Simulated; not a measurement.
Si₂NH₅ and related structures: several calculations on one system

Part 1: Relaxation

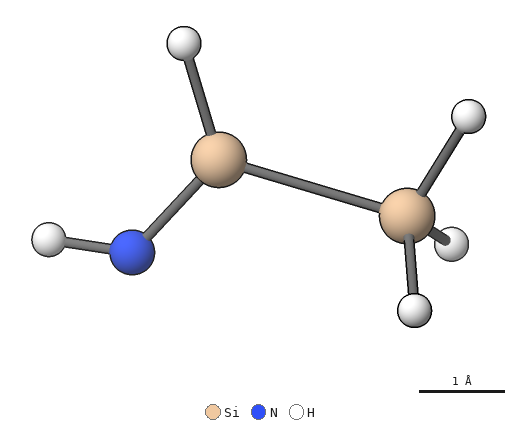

This is the input geometry for a relaxation of Si2NH5. A ball-and-stick model, seen from a free direction.

It is one of the separated products of a reaction.

Method: RKS PBE0-D4/def2-TZVP.

Input
```yaml
crystal:
  periodic: [false, false, false]
  atoms:
    - {symbol: Si, position_ang: [-0.406464, 1.051809, 0.303625]}
    - {symbol: N, position_ang: [0.049441, 1.355225, -1.207412]}
    - {symbol: H, position_ang: [-1.017243, 2.081254, 1.196005]}
    - {symbol: Si, position_ang: [-0.066569, -1.131001, 1.075646]}
    - {symbol: H, position_ang: [-0.038599, 2.250017, -1.667215]}
    - {symbol: H, position_ang: [-0.567202, -1.148390, 2.478565]}
    - {symbol: H, position_ang: [1.382074, -1.429619, 1.063020]}
    - {symbol: H, position_ang: [-0.864688, -2.066062, 0.253177]}
basis:
  gaussian: {orbitals: def2-TZVP}
hamiltonian: {xc: pbe0, dispersion: d4}
relax: {f_tol: 0.005, max_steps: 200}
```

> Predict the outcome.

The energy falls by 0.026 eV in 6 geometry steps. Largest force component: 0.7 eV/Å at the start, 0.0011 eV/Å at the end. The largest move after the best rigid fit is that of Si4, 0.042 Å. Largest moves by element: Si 0.042 Å, H 0.031 Å, N 0.030 Å. Among the contacts that change: Si1–N2 1.607 → 1.599 Å, Si1–H3 1.493 → 1.499 Å, Si4–H7 1.479 → 1.485 Å, Si1–Si4 2.340 → 2.335 Å. Bond angles that change, for instance: N2–Si1–H3 123.2° → 126.9°, Si1–Si4–H6 105.8° → 109.3°, H3–Si1–Si4 120.4° → 116.9°.

Step by step:

```csv
step,"E − E(0), eV","largest force component, eV/Å"
0,0.0000,0.7009
1,-0.0199,0.2465
2,-0.0250,0.0472
3,-0.0253,0.0385
4,-0.0255,0.0488
5,-0.0259,0.0053
6,-0.0259,0.0011
```

Final geometry:

```xyz
8

Si   -0.4032    1.0702    0.2800
N     0.0617    1.3357   -1.2272
H    -1.0196    2.0611    1.2200
Si   -0.0822   -1.0957    1.0912
H    -0.0388    2.2445   -1.6627
H    -0.5666   -1.1727    2.4950
H     1.3642   -1.4270    1.0479
H    -0.8448   -2.0529    0.2511
```

Part 2: Relaxation

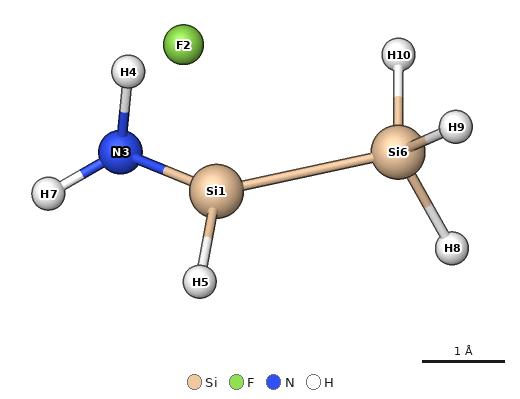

This is the input geometry for a relaxation of Si2NH6F (started from a transition state, displaced along its imaginary mode). A ball-and-stick model, seen at a tilt.

These are results of an electronic-structure code, RKS PBE0-D4/def2-TZVP, not measurements.

Input
```yaml
crystal:
  periodic: [false, false, false]
  atoms:
    - {symbol: Si, position_ang: [0.120211, 0.776732, 0.005523]}
    - {symbol: F, position_ang: [1.394935, 0.024401, -1.274339]}
    - {symbol: N, position_ang: [-0.707858, 0.986373, -1.415620]}
    - {symbol: H, position_ang: [0.276668, 0.433905, -1.814100]}
    - {symbol: H, position_ang: [0.668691, 1.926206, 0.820842]}
    - {symbol: Si, position_ang: [-0.179558, -1.211158, 1.173696]}
    - {symbol: H, position_ang: [-0.904971, 1.932697, -1.728014]}
    - {symbol: H, position_ang: [-1.209616, -1.044431, 2.245401]}
    - {symbol: H, position_ang: [1.125252, -1.574762, 1.798916]}
    - {symbol: H, position_ang: [-0.583755, -2.249962, 0.187695]}
basis:
  gaussian: {orbitals: def2-TZVP}
hamiltonian: {xc: pbe0, dispersion: d4}
relax: {f_tol: 0.005, max_steps: 200}
```

### What does the optimiser find from here?

H4 moves most after the best rigid fit: 1.34 Å. Largest moves by element: H 1.34 Å, F 0.89 Å, Si 0.45 Å, N 0.13 Å. Some distances before and after: F2–H4 1.308 → 3.260 Å, Si1–H4 1.858 → 2.392 Å, Si1–F2 1.957 → 1.611 Å, N3–H4 1.197 → 1.006 Å. New bonds form: Si1–F2 (1.96 → 1.61 Å). Bond angles that change, for instance: Si1–N3–H4 79.4° → 122.1°, N3–Si1–H5 123.2° → 106.9°, N3–Si1–Si6 118.3° → 108.6°. Over 16 geometry steps the energy falls by 261.2 kJ/mol. Largest force component: 2.4 eV/Å at the start, 0.0037 eV/Å at the end.

Final geometry:

```xyz
10

Si    0.5428    0.6796   -0.1300
F     2.0070    0.3865   -0.7346
N    -0.6424    0.9928   -1.3082
H    -1.0470    0.2605   -1.8677
H     0.6889    1.9173    0.6753
Si   -0.0928   -1.2176    1.0847
H    -0.7253    1.8924   -1.7528
H    -1.2464   -0.8912    1.9655
H     1.0253   -1.7248    1.9231
H    -0.5102   -2.2955    0.1445
```

After the run, drawn alike:

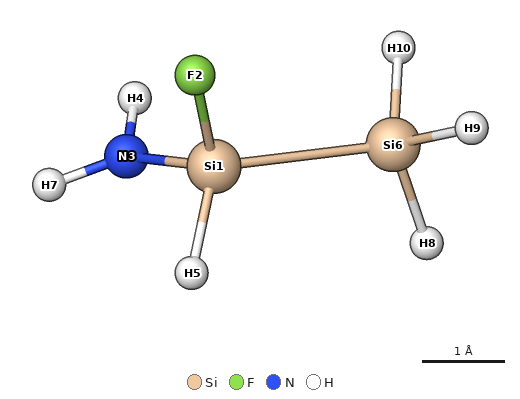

Part 3: Reaction

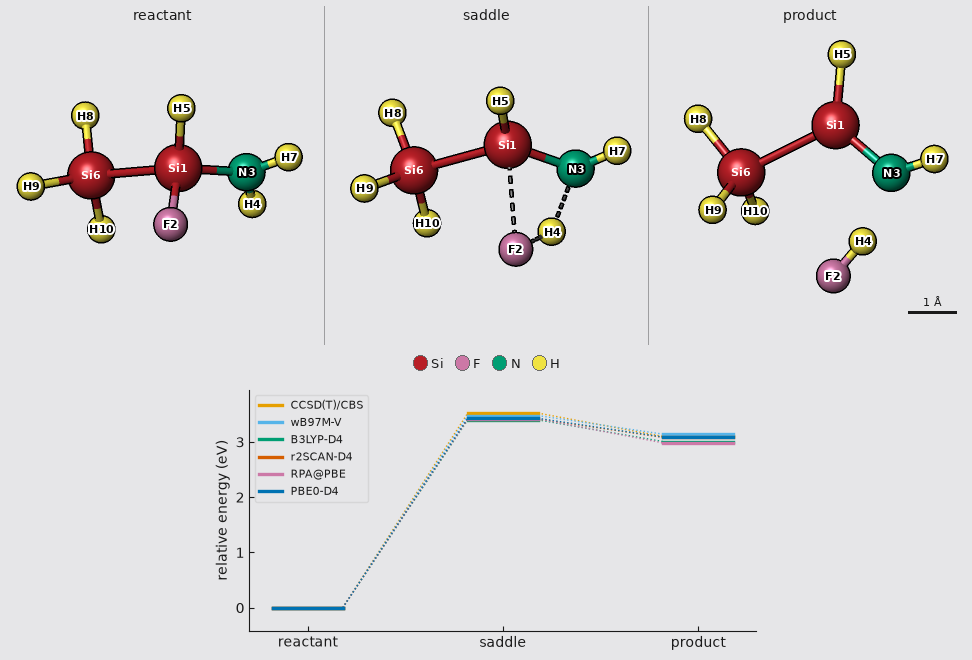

A reaction step of Si2NH6F, with its energy diagram. A ball-and-stick model, seen at a tilt. Dashed sticks mark bonds that form or break.

Stationary points at PBE0-D4/def2-TZVP, single-point energies with CCSD(T)/CBS, wB97M-V, B3LYP-D4, r2SCAN-D4, RPA@PBE, PBE0-D4 (def2-TZVPP where no basis is named). The energies are electronic, without zero-point or thermal terms, and both ends are the minima reached downhill from the saddle, with any fragments still in contact. CCSD(T)/CBS stands for a frozen-core estimate: MP2 correlation extrapolated from def2-TZVPP and def2-QZVPP, CCSD(T) minus MP2 from the smaller set.

**What happens, and what does it cost?**

Counted by bonded pieces, the reactant holds Si₂H₆NF and the product holds HF + Si₂H₅N. From the reactant over the saddle to the product, a bond forms: F2–H4 (3.26 → 1.01 → 0.98 Å). Bonds break: Si1–F2 (1.61 → 2.31 → 3.16 Å), N3–H4 (1.01 → 1.60 → 1.57 Å). The saddle has one imaginary mode, 224i cm⁻¹. With CCSD(T)/CBS the barrier is 3.52 eV from the reactant and 0.42 eV from the product, and the product lies 3.10 eV above the reactant. By Pauling bond orders of the changing bonds the saddle lies closer to the product, the higher end, as Hammond's postulate suggests.

```
      level  barrier from the reactant (eV)  barrier from the product (eV)  the product less the reactant (eV)
CCSD(T)/CBS                            3.52                           0.42                                3.10
    wB97M-V                            3.48                           0.34                                3.14
   B3LYP-D4                            3.40                           0.39                                3.01
  r2SCAN-D4                            3.42                           0.34                                3.08
    RPA@PBE                            3.42                           0.44                                2.98
    PBE0-D4                            3.43                           0.34                                3.09
```

Against CCSD(T)/CBS, wB97M-V comes closest on the barrier from the reactant (−0.05 eV) and B3LYP-D4 misses most (−0.12 eV).

Run times: 20 of the runs behind this (inputs of 8 to 10 atoms) took 1.6 to 90 s of wall time each (median 3.8 s), on 4 threads (processor not recorded). For example: B3LYP-D4/def2-TZVPP (3 runs, 10 atoms), 1.6 to 2.2 s each; PBE0-D4/def2-TZVPP (3 runs, 10 atoms), 1.6 to 2.2 s each; r2SCAN-D4/def2-TZVPP (3 runs, 10 atoms), 2.3 to 2.8 s each; PBE0-D4/def2-TZVP relaxation (8 atoms), 8.5 s; PBE0-D4/def2-TZVP (10 atoms), 36 s; PBE0-D4/def2-TZVP vibrational analysis (3 runs, 10 atoms), 85 to 90 s each. This isn't a like-for-like benchmark. The program was a development build.
